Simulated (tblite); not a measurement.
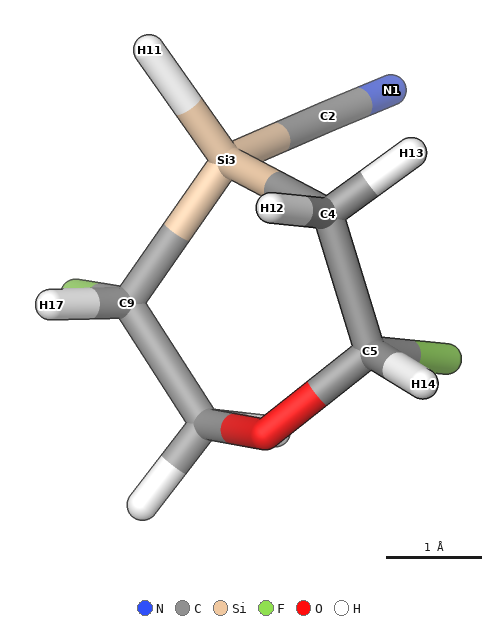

Fig. 1: The structure as given in the input (stick view, seen at a tilt; atoms are numbered from 1 in the order of the input).

**Run report: C$_{5}$H$_{7}$F$_{2}$NOSi, geometry relaxation (part 1 of 2)**

The run: geometry relaxation of C$_{5}$H$_{7}$F$_{2}$NOSi. Method and program: GFN2-xTB geometry optimisation, gas phase (tblite 0.8.0).

It belongs to a series of runs on one base structure; here: constitutional isomer.

## What the program printed
```
step      E/eV     max force
  0    -881.51609    1.635
  1    -881.56414    4.191
  2    -881.62627    1.229
  3    -881.65379    0.321
  4    -881.66677    0.263
  5    -881.68568    0.519
  6    -881.69628    0.370
  7    -881.70269    0.176
  8    -881.70608    0.126
  9    -881.70835    0.183
 10    -881.70998    0.136
 11    -881.71145    0.093
 12    -881.71273    0.126
 13    -881.71386    0.108
 14    -881.71483    0.069
 15    -881.71562    0.057
 16    -881.71620    0.073
 17    -881.71662    0.058
 18    -881.71699    0.049
 19    -881.71732    0.040
 20    -881.71755    0.035
 21    -881.71770    0.035
 22    -881.71783    0.040
 23    -881.71797    0.036
 24    -881.71812    0.035
 25    -881.71826    0.035
 26    -881.71842    0.034
 27    -881.71862    0.046
 28    -881.71890    0.050
 29    -881.71928    0.065
 30    -881.71974    0.078
 31    -881.72021    0.067
 32    -881.72066    0.056
 33    -881.72105    0.054
 34    -881.72136    0.041
 35    -881.72160    0.035
 36    -881.72178    0.027
 37    -881.72191    0.024
 38    -881.72203    0.032
 39    -881.72215    0.031
 40    -881.72225    0.022
 41    -881.72231    0.017
 42    -881.72236    0.016
 43    -881.72240    0.016
 44    -881.72244    0.016
 45    -881.72247    0.017
 46    -881.72249    0.015
 47    -881.72252    0.019
 48    -881.72257    0.021
 49    -881.72262    0.021
 50    -881.72268    0.020
 51    -881.72272    0.017
 52    -881.72276    0.014
 53    -881.72280    0.023
 54    -881.72285    0.026
 55    -881.72288    0.018
 56    -881.72290    0.011
 57    -881.72293    0.013
 58    -881.72295    0.020
 59    -881.72298    0.019
 60    -881.72299    0.011
 61    -881.72301    0.008
```

## Trajectory as extended XYZ (Å, eV, eV/Å), 28 of the 62 frames kept, from step=0 to step=61
```
17
Properties=species:S:1:pos:R:3:forces:R:3 step=0 energy=-881.51609
N    -1.2225    3.1190    1.1514    0.5260  -0.9970  -1.0150
C    -0.8126    2.3446    0.3960   -0.3670   0.8040   0.8870
Si   -0.1556    1.0717   -0.8171   -1.0770   0.8410  -0.8970
C    -1.2668   -0.4581   -0.8477   -0.2330   0.0250   0.3120
C    -0.9525   -1.3597    0.3614    1.1630  -0.0370  -1.0820
F    -1.2714   -0.7212    1.5044   -0.3030   0.2620   0.5100
O     0.4245   -1.7374    0.4054   -0.5900   0.6530   0.3110
C     1.3095   -0.6791    0.8167   -0.2350  -0.6110   0.0200
C     1.4854    0.3553   -0.2889   -0.1630  -0.3900   0.1900
F     2.2901    1.3533    0.1565    0.8840   0.5570   0.2870
H    -0.0982    1.6360   -2.2030    0.0180  -0.0390   0.5410
H    -1.0668   -1.0118   -1.7668   -0.1860  -0.0970   0.1880
H    -2.3230   -0.1628   -0.8192    0.2060  -0.2990  -0.0340
H    -1.5471   -2.2725    0.3005    0.1250  -0.3000   0.1680
H     0.9655   -0.2287    1.7592   -0.1080   0.1090  -0.2500
H     2.2758   -1.1348    1.0381   -0.0270  -0.3100  -0.0830
H     1.9586   -0.1017   -1.1568    0.3660  -0.1720  -0.0530
17
Properties=species:S:1:pos:R:3:forces:R:3 step=2 energy=-881.62627
N    -1.2202    3.1148    1.1458    0.4200  -0.7520  -0.7270
C    -0.8086    2.3407    0.3956   -0.4360   0.8350   0.7890
Si   -0.1912    1.1004   -0.8441    0.0840  -0.2190   0.1070
C    -1.2732   -0.4567   -0.8392    0.2350   0.1290  -0.3060
C    -0.9169   -1.3603    0.3289   -0.5840   0.1040   0.4840
F    -1.2814   -0.7136    1.5189   -0.0610  -0.1390  -0.3490
O     0.4056   -1.7176    0.4156    0.1940  -0.3700   0.0260
C     1.3023   -0.6975    0.8178    0.1140   0.3540   0.0590
C     1.4802    0.3456   -0.2830    0.0480   0.5460  -0.0860
F     2.3187    1.3694    0.1654   -0.0050  -0.3960  -0.0690
H    -0.0976    1.6358   -2.1859    0.0130   0.2760  -0.2220
H    -1.0737   -1.0150   -1.7598   -0.1690  -0.0100   0.1590
H    -2.3174   -0.1737   -0.8199   -0.2510  -0.2520   0.0890
H    -1.5408   -2.2814    0.3063    0.4680   0.1600   0.0450
H     0.9617   -0.2249    1.7503   -0.0710   0.0630  -0.1410
H     2.2744   -1.1465    1.0351   -0.1310  -0.3520  -0.0760
H     1.9713   -0.1073   -1.1577    0.1330   0.0220   0.2180
17
Properties=species:S:1:pos:R:3:forces:R:3 step=5 energy=-881.68568
N    -1.2160    3.1106    1.1415   -0.1620   0.3510   0.3460
C    -0.8106    2.3452    0.3993    0.1590  -0.3260  -0.3400
Si   -0.1947    1.1030   -0.8477    0.0970   0.0490  -0.0590
C    -1.2707   -0.4505   -0.8454   -0.1320  -0.0880   0.1070
C    -0.9277   -1.3511    0.3418    0.1880  -0.0190  -0.1450
F    -1.2927   -0.7169    1.5048   -0.1400   0.1240   0.1300
O     0.4080   -1.7236    0.4232   -0.0290   0.2130   0.0320
C     1.3044   -0.6869    0.8146   -0.0510  -0.0420  -0.0610
C     1.4807    0.3681   -0.2867    0.0650  -0.1890   0.0260
F     2.3343    1.3531    0.1665    0.1470   0.0370   0.0650
H    -0.0972    1.6571   -2.1931   -0.0120   0.1800  -0.0340
H    -1.0872   -1.0213   -1.7519   -0.0440  -0.0890  -0.0470
H    -2.3289   -0.1977   -0.8142   -0.0480  -0.1320   0.0490
H    -1.5096   -2.2802    0.3110    0.0560  -0.1320  -0.0130
H     0.9543   -0.2164    1.7401   -0.0070   0.0790  -0.0190
H     2.2620   -1.1746    1.0274   -0.1320  -0.0600  -0.0730
H     1.9845   -0.1058   -1.1410    0.0470   0.0440   0.0360
17
Properties=species:S:1:pos:R:3:forces:R:3 step=7 energy=-881.70269
N    -1.2143    3.1124    1.1433   -0.0020   0.0450   0.0570
C    -0.8105    2.3446    0.3973   -0.0010  -0.0190  -0.0550
Si   -0.1961    1.1094   -0.8574    0.1270  -0.0670  -0.0080
C    -1.2761   -0.4509   -0.8441   -0.0450  -0.0860   0.0020
C    -0.9223   -1.3465    0.3401   -0.0190  -0.0580   0.0040
F    -1.3088   -0.7118    1.5034   -0.0560   0.0610   0.0510
O     0.4056   -1.7146    0.4306   -0.0180   0.1040  -0.0550
C     1.3024   -0.6836    0.8106   -0.0250   0.0170   0.0400
C     1.4849    0.3727   -0.2866    0.1150  -0.1280   0.0380
F     2.3554    1.3457    0.1718   -0.0090   0.0170   0.0440
H    -0.0975    1.6814   -2.1974   -0.0160   0.1260   0.0070
H    -1.0995   -1.0304   -1.7480    0.0000  -0.0420  -0.0500
H    -2.3389   -0.2220   -0.8074   -0.0420  -0.0210   0.0580
H    -1.4850   -2.2875    0.3141   -0.0510  -0.0950  -0.0400
H     0.9491   -0.2059    1.7312    0.0610   0.0620   0.0350
H     2.2466   -1.1975    1.0180   -0.0490   0.0750  -0.0170
H     1.9979   -0.1035   -1.1294    0.0290   0.0070  -0.1100
17
Properties=species:S:1:pos:R:3:forces:R:3 step=9 energy=-881.70835
N    -1.2128    3.1134    1.1450    0.0770  -0.1220  -0.1120
C    -0.8114    2.3451    0.3952   -0.0320   0.0690   0.0520
Si   -0.1891    1.1067   -0.8602   -0.0150  -0.0460   0.0080
C    -1.2800   -0.4556   -0.8441    0.0140  -0.0010  -0.0420
C    -0.9235   -1.3480    0.3409   -0.1060  -0.0090   0.0350
F    -1.3164   -0.7075    1.5047   -0.0100  -0.0360  -0.0540
O     0.4041   -1.7071    0.4296   -0.0250  -0.0290  -0.0160
C     1.3007   -0.6810    0.8116    0.0030   0.0290   0.0300
C     1.4926    0.3681   -0.2852    0.0340   0.0450  -0.0440
F     2.3606    1.3438    0.1758   -0.0200  -0.0120   0.0240
H    -0.0985    1.6960   -2.1980   -0.0080   0.0640   0.0800
H    -1.1032   -1.0355   -1.7497   -0.0170  -0.0150   0.0000
H    -2.3441   -0.2302   -0.8020   -0.0030   0.0090   0.0320
H    -1.4806   -2.2948    0.3128   -0.0330  -0.0200  -0.0020
H     0.9513   -0.1990    1.7310    0.0500   0.0560   0.0390
H     2.2398   -1.1999    1.0147    0.0380   0.0360   0.0420
H     2.0037   -0.1025   -1.1322    0.0510  -0.0190  -0.0730
17
Properties=species:S:1:pos:R:3:forces:R:3 step=11 energy=-881.71145
N    -1.2095    3.1110    1.1435    0.0240  -0.0250  -0.0280
C    -0.8111    2.3444    0.3921    0.0390  -0.0590  -0.0380
Si   -0.1854    1.1021   -0.8606   -0.0660  -0.0070   0.0040
C    -1.2822   -0.4589   -0.8458   -0.0030   0.0180  -0.0050
C    -0.9296   -1.3500    0.3422   -0.0010   0.0040  -0.0300
F    -1.3214   -0.7072    1.5029   -0.0230  -0.0510  -0.0410
O     0.4015   -1.7036    0.4281   -0.0080  -0.0300   0.0550
C     1.2998   -0.6783    0.8135    0.0140   0.0040  -0.0330
C     1.4991    0.3664   -0.2875   -0.0360   0.0420  -0.0560
F     2.3616    1.3430    0.1796    0.0040  -0.0070  -0.0050
H    -0.0997    1.7081   -2.1924   -0.0050   0.0320   0.0870
H    -1.1060   -1.0395   -1.7514   -0.0320  -0.0090   0.0150
H    -2.3467   -0.2331   -0.7971    0.0200   0.0250  -0.0090
H    -1.4822   -2.3006    0.3116   -0.0210   0.0220   0.0190
H     0.9563   -0.1915    1.7340    0.0240   0.0290  -0.0150
H     2.2387   -1.1974    1.0162    0.0320   0.0080   0.0530
H     2.0097   -0.1028   -1.1389    0.0380   0.0040   0.0260
17
Properties=species:S:1:pos:R:3:forces:R:3 step=14 energy=-881.71483
N    -1.2022    3.1047    1.1378   -0.0060   0.0360   0.0260
C    -0.8069    2.3375    0.3863    0.0210  -0.0510   0.0110
Si   -0.1882    1.0958   -0.8622    0.0380  -0.0240  -0.0110
C    -1.2853   -0.4617   -0.8482   -0.0060  -0.0290   0.0130
C    -0.9340   -1.3523    0.3400    0.0630  -0.0160   0.0020
F    -1.3319   -0.7119    1.4973   -0.0370   0.0030   0.0280
O     0.3984   -1.7023    0.4344    0.0280   0.0000   0.0470
C     1.3004   -0.6747    0.8118    0.0060  -0.0100  -0.0120
C     1.5026    0.3678   -0.2947   -0.0100  -0.0520   0.0330
F     2.3641    1.3410    0.1826   -0.0280   0.0120  -0.0420
H    -0.1018    1.7278   -2.1768   -0.0050   0.0320  -0.0110
H    -1.1143   -1.0456   -1.7515   -0.0270  -0.0070  -0.0190
H    -2.3484   -0.2342   -0.7930   -0.0040   0.0370  -0.0270
H    -1.4849   -2.3044    0.3124   -0.0040   0.0200  -0.0140
H     0.9643   -0.1792    1.7325   -0.0100   0.0050  -0.0680
H     2.2393   -1.1944    1.0229   -0.0180   0.0210   0.0000
H     2.0218   -0.1019   -1.1418   -0.0020   0.0230   0.0420
17
Properties=species:S:1:pos:R:3:forces:R:3 step=16 energy=-881.71620
N    -1.1984    3.1027    1.1353    0.0180  -0.0120  -0.0150
C    -0.8040    2.3319    0.3862   -0.0110   0.0100   0.0710
Si   -0.1877    1.0914   -0.8636    0.0320  -0.0050  -0.0130
C    -1.2865   -0.4643   -0.8486    0.0200  -0.0120  -0.0100
C    -0.9322   -1.3541    0.3395   -0.0160  -0.0010   0.0390
F    -1.3389   -0.7146    1.4962   -0.0050   0.0100   0.0190
O     0.3990   -1.7028    0.4410    0.0000  -0.0160   0.0040
C     1.3014   -0.6737    0.8102   -0.0020  -0.0110   0.0290
C     1.5028    0.3659   -0.2962    0.0160  -0.0210   0.0160
F     2.3629    1.3408    0.1806   -0.0350   0.0270  -0.0230
H    -0.1030    1.7383   -2.1702   -0.0020   0.0190  -0.0310
H    -1.1201   -1.0486   -1.7526   -0.0190  -0.0080  -0.0180
H    -2.3490   -0.2317   -0.7933    0.0110   0.0170  -0.0070
H    -1.4861   -2.3040    0.3120    0.0190  -0.0090  -0.0220
H     0.9669   -0.1734    1.7270   -0.0350   0.0230  -0.0130
H     2.2390   -1.1918    1.0264    0.0100   0.0040  -0.0110
H     2.0271   -0.1001   -1.1397    0.0020  -0.0150  -0.0150
17
Properties=species:S:1:pos:R:3:forces:R:3 step=18 energy=-881.71699
N    -1.1960    3.1024    1.1345    0.0140  -0.0130  -0.0030
C    -0.8022    2.3276    0.3894    0.0070  -0.0120   0.0300
Si   -0.1853    1.0888   -0.8648   -0.0140   0.0220  -0.0060
C    -1.2861   -0.4665   -0.8492    0.0190   0.0170  -0.0100
C    -0.9318   -1.3552    0.3413   -0.0340   0.0110   0.0030
F    -1.3428   -0.7155    1.4970    0.0130  -0.0010  -0.0030
O     0.3993   -1.7041    0.4450   -0.0220  -0.0060   0.0000
C     1.3018   -0.6741    0.8108   -0.0040   0.0020   0.0160
C     1.5036    0.3631   -0.2963    0.0040   0.0140  -0.0290
F     2.3593    1.3429    0.1778   -0.0180   0.0230  -0.0010
H    -0.1038    1.7449   -2.1686    0.0010   0.0000  -0.0090
H    -1.1243   -1.0507   -1.7546   -0.0090  -0.0080   0.0050
H    -2.3481   -0.2285   -0.7943    0.0290   0.0000   0.0060
H    -1.4861   -2.3043    0.3103    0.0210  -0.0220  -0.0060
H     0.9659   -0.1689    1.7233   -0.0360   0.0210   0.0250
H     2.2399   -1.1896    1.0279    0.0200  -0.0140   0.0050
H     2.0298   -0.1001   -1.1394    0.0100  -0.0350  -0.0230
17
Properties=species:S:1:pos:R:3:forces:R:3 step=20 energy=-881.71755
N    -1.1934    3.1017    1.1343    0.0040  -0.0010   0.0240
C    -0.8001    2.3230    0.3933    0.0200  -0.0260  -0.0120
Si   -0.1842    1.0883   -0.8664   -0.0130   0.0130  -0.0020
C    -1.2846   -0.4673   -0.8502    0.0020   0.0130   0.0020
C    -0.9332   -1.3555    0.3426    0.0050   0.0030  -0.0270
F    -1.3452   -0.7161    1.4976    0.0070  -0.0050  -0.0140
O     0.3983   -1.7050    0.4482   -0.0050   0.0210   0.0050
C     1.3017   -0.6742    0.8123   -0.0060   0.0210  -0.0100
C     1.5045    0.3615   -0.2981   -0.0090   0.0070  -0.0270
F     2.3555    1.3459    0.1755   -0.0070   0.0030  -0.0020
H    -0.1044    1.7501   -2.1679    0.0000  -0.0080   0.0020
H    -1.1282   -1.0529   -1.7557    0.0070  -0.0040   0.0160
H    -2.3456   -0.2262   -0.7945    0.0140   0.0010   0.0100
H    -1.4848   -2.3061    0.3086    0.0070  -0.0110   0.0050
H     0.9628   -0.1641    1.7218   -0.0130  -0.0030   0.0140
H     2.2413   -1.1888    1.0293   -0.0170  -0.0020   0.0160
H     2.0325   -0.1023   -1.1405    0.0040  -0.0230   0.0000
17
Properties=species:S:1:pos:R:3:forces:R:3 step=23 energy=-881.71797
N    -1.1900    3.0994    1.1358    0.0140  -0.0220   0.0130
C    -0.7972    2.3189    0.3962    0.0000   0.0160   0.0080
Si   -0.1846    1.0889   -0.8681    0.0130  -0.0140  -0.0060
C    -1.2834   -0.4667   -0.8509   -0.0060  -0.0110   0.0010
C    -0.9333   -1.3555    0.3410    0.0130  -0.0060   0.0080
F    -1.3466   -0.7171    1.4961   -0.0100   0.0020  -0.0050
O     0.3976   -1.7033    0.4507    0.0160   0.0000  -0.0160
C     1.3007   -0.6714    0.8124   -0.0110   0.0080   0.0020
C     1.5043    0.3612   -0.3017    0.0010  -0.0070   0.0150
F     2.3524    1.3479    0.1732    0.0020  -0.0030  -0.0180
H    -0.1049    1.7532   -2.1675   -0.0030  -0.0020  -0.0090
H    -1.1300   -1.0550   -1.7547    0.0130   0.0020  -0.0040
H    -2.3432   -0.2247   -0.7932   -0.0170   0.0060   0.0070
H    -1.4824   -2.3083    0.3078    0.0040   0.0100  -0.0050
H     0.9595   -0.1609    1.7217    0.0030   0.0020  -0.0100
H     2.2392   -1.1882    1.0321   -0.0270   0.0220   0.0090
H     2.0350   -0.1064   -1.1409   -0.0060  -0.0010   0.0100
17
Properties=species:S:1:pos:R:3:forces:R:3 step=25 energy=-881.71826
N    -1.1863    3.0960    1.1391    0.0180  -0.0280   0.0100
C    -0.7941    2.3161    0.3985   -0.0010   0.0180   0.0020
Si   -0.1838    1.0882   -0.8697   -0.0020  -0.0080  -0.0050
C    -1.2830   -0.4670   -0.8512   -0.0060  -0.0070  -0.0040
C    -0.9323   -1.3561    0.3400   -0.0100   0.0020   0.0170
F    -1.3483   -0.7178    1.4944   -0.0070   0.0010   0.0060
O     0.3984   -1.7018    0.4512    0.0010  -0.0190  -0.0210
C     1.2988   -0.6683    0.8124   -0.0050  -0.0120   0.0140
C     1.5040    0.3603   -0.3038    0.0050   0.0040   0.0170
F     2.3497    1.3494    0.1697    0.0200   0.0030  -0.0160
H    -0.1056    1.7550   -2.1679   -0.0030  -0.0040  -0.0080
H    -1.1300   -1.0564   -1.7542    0.0040   0.0070  -0.0130
H    -2.3424   -0.2226   -0.7915   -0.0130  -0.0050   0.0000
H    -1.4805   -2.3092    0.3068    0.0030   0.0070  -0.0090
H     0.9569   -0.1584    1.7211   -0.0090   0.0220  -0.0060
H     2.2352   -1.1854    1.0356    0.0120   0.0160   0.0100
H     2.0362   -0.1100   -1.1404   -0.0060   0.0030   0.0070
17
Properties=species:S:1:pos:R:3:forces:R:3 step=27 energy=-881.71862
N    -1.1809    3.0905    1.1447    0.0110  -0.0120   0.0230
C    -0.7902    2.3135    0.4004    0.0100  -0.0100  -0.0240
Si   -0.1830    1.0869   -0.8719   -0.0180   0.0090   0.0000
C    -1.2832   -0.4678   -0.8516   -0.0050   0.0090  -0.0040
C    -0.9317   -1.3566    0.3398   -0.0200   0.0080  -0.0070
F    -1.3506   -0.7187    1.4931    0.0060  -0.0070   0.0110
O     0.3995   -1.7010    0.4502   -0.0180   0.0000   0.0030
C     1.2963   -0.6656    0.8134    0.0120  -0.0090   0.0090
C     1.5039    0.3594   -0.3050    0.0000   0.0130  -0.0020
F     2.3483    1.3514    0.1642    0.0310   0.0010  -0.0040
H    -0.1066    1.7563   -2.1692   -0.0030  -0.0100  -0.0010
H    -1.1295   -1.0574   -1.7547   -0.0120   0.0100  -0.0080
H    -2.3423   -0.2206   -0.7897    0.0030  -0.0220  -0.0120
H    -1.4784   -2.3098    0.3048   -0.0080  -0.0090  -0.0040
H     0.9530   -0.1537    1.7200   -0.0270   0.0220   0.0000
H     2.2317   -1.1807    1.0407    0.0440   0.0010   0.0150
H     2.0368   -0.1140   -1.1392   -0.0060   0.0030   0.0040
17
Properties=species:S:1:pos:R:3:forces:R:3 step=29 energy=-881.71928
N    -1.1691    3.0778    1.1570    0.0080   0.0040   0.0270
C    -0.7824    2.3089    0.4025    0.0050  -0.0250  -0.0260
Si   -0.1832    1.0852   -0.8764   -0.0020   0.0190   0.0060
C    -1.2841   -0.4687   -0.8530   -0.0010   0.0190   0.0000
C    -0.9320   -1.3569    0.3388   -0.0050   0.0020  -0.0300
F    -1.3547   -0.7209    1.4915    0.0180  -0.0170   0.0070
O     0.4001   -1.6993    0.4485   -0.0130   0.0430   0.0470
C     1.2926   -0.6610    0.8163    0.0290   0.0230  -0.0040
C     1.5038    0.3591   -0.3067    0.0010   0.0070  -0.0180
F     2.3491    1.3548    0.1534    0.0220  -0.0150   0.0130
H    -0.1089    1.7582   -2.1719   -0.0030  -0.0150  -0.0010
H    -1.1299   -1.0582   -1.7563   -0.0310   0.0120   0.0010
H    -2.3426   -0.2195   -0.7873    0.0060  -0.0310  -0.0300
H    -1.4748   -2.3117    0.3008   -0.0260  -0.0200   0.0040
H     0.9432   -0.1430    1.7175   -0.0330  -0.0060  -0.0030
H     2.2286   -1.1716    1.0517    0.0350  -0.0030   0.0150
H     2.0373   -0.1211   -1.1364   -0.0100   0.0030  -0.0090
17
Properties=species:S:1:pos:R:3:forces:R:3 step=32 energy=-881.72066
N    -1.1413    3.0494    1.1848    0.0190  -0.0070  -0.0090
C    -0.7668    2.2982    0.4062   -0.0280   0.0150   0.0460
Si   -0.1831    1.0835   -0.8855    0.0310  -0.0030   0.0040
C    -1.2860   -0.4685   -0.8562    0.0070  -0.0050   0.0010
C    -0.9331   -1.3577    0.3342    0.0260  -0.0110   0.0140
F    -1.3621   -0.7283    1.4885   -0.0080  -0.0120  -0.0050
O     0.4009   -1.6908    0.4515    0.0280   0.0040   0.0320
C     1.2880   -0.6474    0.8224   -0.0070   0.0310  -0.0020
C     1.5046    0.3598   -0.3121    0.0180  -0.0080  -0.0030
F     2.3546    1.3591    0.1324    0.0030  -0.0260   0.0210
H    -0.1141    1.7607   -2.1779   -0.0010  -0.0130  -0.0140
H    -1.1356   -1.0581   -1.7598   -0.0250   0.0060  -0.0060
H    -2.3441   -0.2218   -0.7867   -0.0180  -0.0070  -0.0330
H    -1.4698   -2.3172    0.2928   -0.0040   0.0170   0.0000
H     0.9186   -0.1208    1.7110    0.0100  -0.0170   0.0010
H     2.2247   -1.1523    1.0766   -0.0410   0.0320  -0.0050
H     2.0376   -0.1356   -1.1322   -0.0090   0.0030  -0.0410
```

The GFN2-xTB geometry optimisation behind this (17 atoms in its input) took 0.8 s of wall time on one thread of Arm Neoverse N1, with a peak memory of 0.18 GiB. The host was shared with other jobs.
